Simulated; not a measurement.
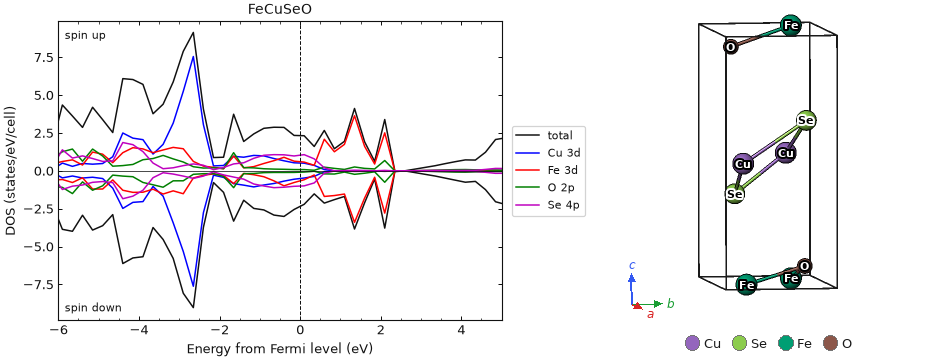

Density of states, beside the structure. Energies are counted from the Fermi level. The partial curves are projected on Löwdin-orthogonalised atomic shells. Spin-down states are drawn negative.

Structure: FeCuSeO, space group P1, 8 atoms in the cell.

Method: DFT with r2SCAN, PAW plane waves, spin-polarised, 5×5×2 k mesh, 500 eV cutoff, Fermi-Dirac smearing of 0.1 eV.

Q: Metal or insulator, and how many states lie at the Fermi level?

A: It is a metal. The density of states at the Fermi level is about 4.7 per eV and cell (mean within 0.25 eV), or 0.59 per atom.

Q: How spin-polarised are the states at the Fermi level?

A: At the Fermi level spin up gives about 2.3 and spin down about 2.4 states per eV, a polarisation (up − down)/(up + down) of about 0.0.

Q: What carries the states at the Fermi level?

A: By projected weight, the states within 0.3 eV of the Fermi level are Se 4p (45 %), Fe 3d (30 %) and Cu 3d (20 %).

This magnetic state lies 18 meV an atom above the lowest one found. The structure was built from a prototype or by substitution, so it need not be a known phase.

Time and hardware: the run behind this (8 atoms in its input) took 2 min (wall time) on one thread (processor not recorded). The program was a development build.
